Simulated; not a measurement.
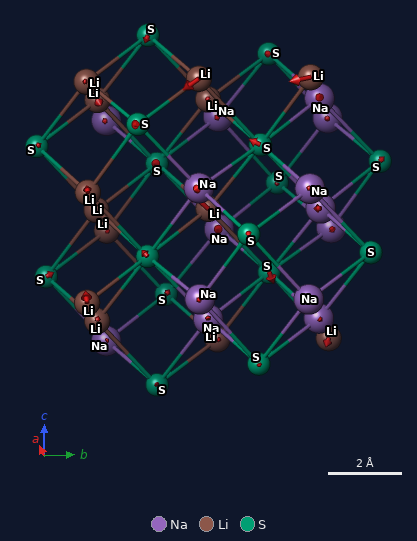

A relaxation of solid Na$_{40}$Li$_{24}$S$_{32}$ (a generated structure). The starting structure is drawn; red arrows show the displacements (the part carried along by the change of the cell is left out), at their true length.

The picture is a ball-and-stick view of the atoms within 5.8 Å of the atom that moves most (axes of the cell of the calculation (origin shifted)), seen from a free direction.

All numbers below come from DFT, PBEsol, PAW, plane waves. Settings: plane-wave cutoff 420 eV; k-point mesh 1 × 1 × 1; mesh shifted by (0.25, 0.25, 0.25); no spin polarisation; cell relaxed at fixed shape; force threshold 0.03 eV/Å; at most 80 steps.

Q: Which element moves most?

A: Lithium: up to 0.79 Å, against 0.44 Å for sulfur.

Q: Describe the change and its energy.

A: The atom that moves furthest relative to the cell is a Li atom (0.79 Å along [1 −1 1]). Largest moves by element: Li 0.79 Å, S 0.44 Å, Na 0.29 Å. Cell: a = b = c 12.359 → 12.514 Å (+1.3 %). Volume +3.8 %. Among the contacts that change: Li–S 2.674 → 3.869 Å, Li–S 2.701 → 2.387 Å, Na–S 2.646 → 2.956 Å, Na–S 2.658 → 2.940 Å. Bonds break, among them: Li–S (2.67 → 3.87 Å). Bond angles that change, for instance: S–Li–S 110.0° → 122.7°, S–Na–S 110.2° → 97.7°, S–Na–S 109.7° → 122.0°. The space group stays P1 (No. 1). The energy falls by 2.542 eV per cell of the calculation in 9 geometry steps. Largest force component: 1.1 eV/Å at the start, 0.017 eV/Å at the end. The pressure goes from 1.30 to 0.00 GPa. The run took 20 s on 1 × NVIDIA H100 80GB HBM3 with 4 threads of AMD EPYC 7R13 Processor, peak memory 1.7 GiB.
